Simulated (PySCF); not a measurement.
# One shape, several levels: doublet [N2]+

We compute a comparison of 6 runs (UHF/STO-3G, UB3LYP/6-31G*, U-wB97M-V/def2-TZVPPD, UBHLYP/def2-TZVPPD, UCAM-B3LYP/def2-TZVPPD, UPBE0/def2-TZVPPD) of doublet [N2]+. Input form: a Python script.

The results are computed with PySCF 2.14.0.

3 further runs of the same task are left out: 3 set aside as unsound or not needed. Runs told in other sessions of the task aren't counted.

## (1) Starting point

The species is [N2]+ (2 atoms), meant as a doublet with charge +1. SMILES of the parent species: `N#N`. Geometry: relaxed at PBE0-D4/def2-TZVP. That shape belongs to the parent species and isn't relaxed for this state.

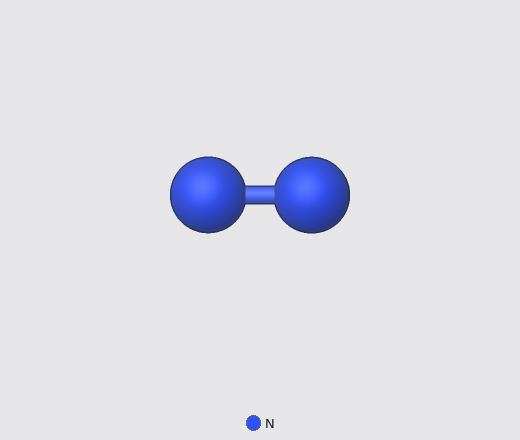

Viewed from a chosen angle; nitrogen blue.

## (2) A single-point energy at UHF/STO-3G (run 1)

start.xyz

```xyz
2

N      0.465500    -0.150300     0.239800
N     -0.465500     0.150300    -0.239800
```

run.py

```python
from pyscf import gto

molecule = gto.Mole()
molecule.atom = 'start.xyz'
molecule.spin = 1
molecule.basis = 'sto-3g'
molecule.verbose = 3
molecule.max_memory = 1860
molecule.charge = 1
molecule.build()

mf = molecule.UHF()
mf.conv_tol = 1e-10
mf.kernel()
if not mf.converged:
    mf = mf.newton().run(mf.mo_coeff, mf.mo_occ)

energy = mf.e_tot
print('Final energy', energy)
```

Launch:

```
OMP_NUM_THREADS=1 python run.py
```

Output:

```text
converged SCF energy = -106.960636644622  <S^2> = 0.76212868  2S+1 = 2.0120921
Final energy -106.96063664462154
```

It took 0.86 s on 1 thread of Arm Neoverse V1, shared host; peak memory 0.12 GiB.

## (3) A single-point energy at UB3LYP/6-31G(d) (spherical functions) (run 2)

job.py

```python
from pyscf import gto, dft

mol = gto.M(
    atom='''
N      0.879668    -0.284026     0.453156
N     -0.879668     0.284026    -0.453156
''',
    spin=1,
    basis='6-31g*',
    max_memory=1860,
    verbose=3,
    charge=1,
    unit='bohr',
)

myscf = dft.UKS(mol, xc='b3lyp')
myscf.grids.level = 5
myscf.conv_tol = 1e-10
myscf.kernel()
if not myscf.converged:
    myscf = myscf.newton().run(myscf.mo_coeff, myscf.mo_occ)

e_tot = myscf.e_tot
print(f'total energy: {e_tot:.8f} hartree')
```

Launch:

```
OMP_NUM_THREADS=1 python job.py
```

Output:

```text
WARN: HOMO -0.392898486068471 >= LUMO -0.39289848606847

converged SCF energy = -108.941654997837  <S^2> = 0.75328441  2S+1 = 2.0032817
total energy: -108.94165500 hartree
```

Wall time 2.6 s (1 thread of Arm Neoverse V1, shared host); peak memory 0.2 GiB.

Runs 3 to 4 aren't shown in full; the table further down has their settings and results.

## (4) The energy at UCAM-B3LYP/def2-TZVPPD (run 5)

start.xyz is that of step 2.

run.py

```python
from pyscf import gto, dft

molecule = gto.M(
    atom='start.xyz',
    max_memory=1860,
    spin=1,
    verbose=3,
    basis='def2-tzvppd',
    charge=1,
)

myscf = dft.UKS(molecule, xc='cam-b3lyp')
myscf.conv_tol = 1e-10
myscf.grids.level = 5
myscf.kernel()
if not myscf.converged:
    myscf = myscf.newton().run(myscf.mo_coeff, myscf.mo_occ)

energy = myscf.e_tot
print('Final energy', energy)
```

Launch:

```
OMP_NUM_THREADS=1 python run.py
```

Output:

```text
WARN: HOMO -0.404499720849529 >= LUMO -0.404499720849522

converged SCF energy = -108.941111324739  <S^2> = 0.75426655  2S+1 = 2.004262
Final energy -108.94111132473914
```

It took 8.4 s on 1 thread of Arm Neoverse V1, shared host; peak memory 0.35 GiB.

## (5) A single-point energy at UPBE0/def2-TZVPPD (run 6)

mol.xyz

```xyz
2
N2
N      0.465500    -0.150300     0.239800
N     -0.465500     0.150300    -0.239800
```

run.py

```python
from pyscf import gto, dft

mol = gto.M(
    atom='mol.xyz',
    verbose=3,
    basis='def2-tzvppd',
    charge=1,
    spin=1,
    max_memory=1860,
)

mf = dft.UKS(mol)
mf.xc = 'pbe0'
mf.grids.level = 5
mf.conv_tol = 1e-10
mf.kernel()
if not mf.converged:
    mf = mf.newton().run(mf.mo_coeff, mf.mo_occ)

e_tot = mf.e_tot
print('E(%s) = %.9f' % ('PBE0', e_tot))
```

Launch:

```
OMP_NUM_THREADS=1 python run.py
```

Output:

```text
WARN: HOMO -0.39676103043633 >= LUMO -0.396761030436345

converged SCF energy = -108.867830664216  <S^2> = 0.75448776  2S+1 = 2.0044827
E(PBE0) = -108.867830664
```

Wall time 6.3 s (1 thread of Arm Neoverse V1, shared host); peak memory 0.34 GiB.

## (6) Overview of the runs

| run | level | integration grid | nlc grid | energy (Eh) | HOMO energy (eV) | LUMO energy (eV) | ⟨S²⟩ | wall time |
| --- | --- | --- | --- | --- | --- | --- | --- | --- |
| 1 | UHF/STO-3G | – | – | -106.960637 | -28.91 | -14.23 | 0.762 | 0.86 s |
| 2 | UB3LYP/6-31G* (spherical functions) | 5 | – | -108.941655 | -24.02 | -19.87 | 0.753 | 2.6 s |
| 3 | U-wB97M-V/def2-TZVPPD | 5 | 1 | -108.965422 | -26.58 | -17.20 | 0.753 | 20 s |
| 4 | UBHLYP/def2-TZVPPD | 5 | – | -108.921556 | -25.73 | -18.07 | 0.757 | 6.3 s |
| 5 | UCAM-B3LYP/def2-TZVPPD | 5 | – | -108.941111 | -25.76 | -18.23 | 0.754 | 8.4 s |
| 6 | UPBE0/def2-TZVPPD | 5 | – | -108.867831 | -24.24 | -19.35 | 0.754 | 6.3 s |

## (7) Outcome

```
                                 quantity          value
                      run 6: total energy  -108.86783 Eh
run 6: HOMO energy (highest over α and β)      -24.24 eV
 run 6: LUMO energy (lowest over α and β)      -19.35 eV
                              run 6: ⟨S²⟩          0.754
```

In words: Totals of different functionals can't be ranked against each other. In run 1 the basis is minimal, so the values are rough. All runs together took 44 s, the longest 20 s.
